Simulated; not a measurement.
# Amorphous germanium: ring sizes

Amorphous germanium at 5.23 g/cm³. 61 atoms were melted at 3500 K with Tersoff's potential (1989) and cooled to 300 K at 6 K/ps, then annealed at 1300 K for 20 ps; the structure is a snapshot at 300 K. The density was set from the start.

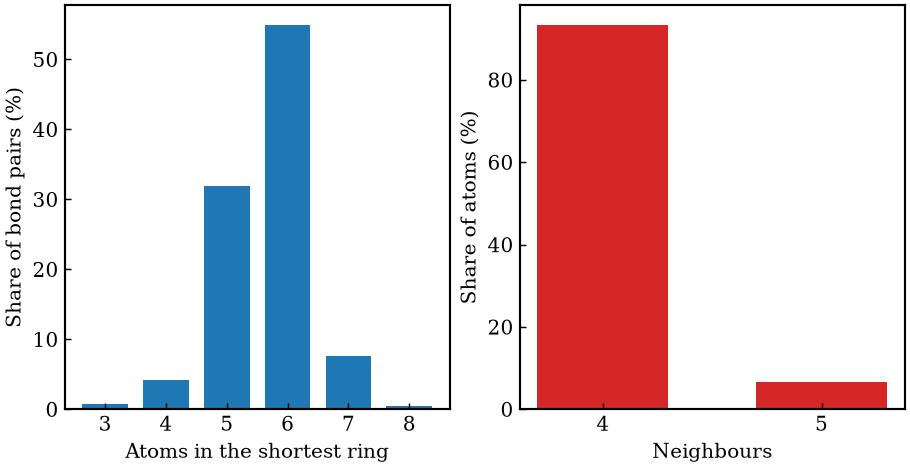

For every two bonds that meet at an atom, the left panel takes the smallest closed loop of bonds that runs through both. In crystalline silicon, germanium and diamond this is always a ring of six. Here 55 % of the pairs close in six atoms, 32 % in five and 8 % in seven. 93 % of the atoms have four neighbours and 7 % five. Odd rings can't occur in a diamond lattice, so they measure how far the network is from a crystal.

Values given without a source come from calculations.

The run (SCF, PBE, Ge, 61 atoms, k-mesh 1×1×1, cutoff 420 eV) took 31 s on 4 threads of Arm Neoverse V2, shared host.
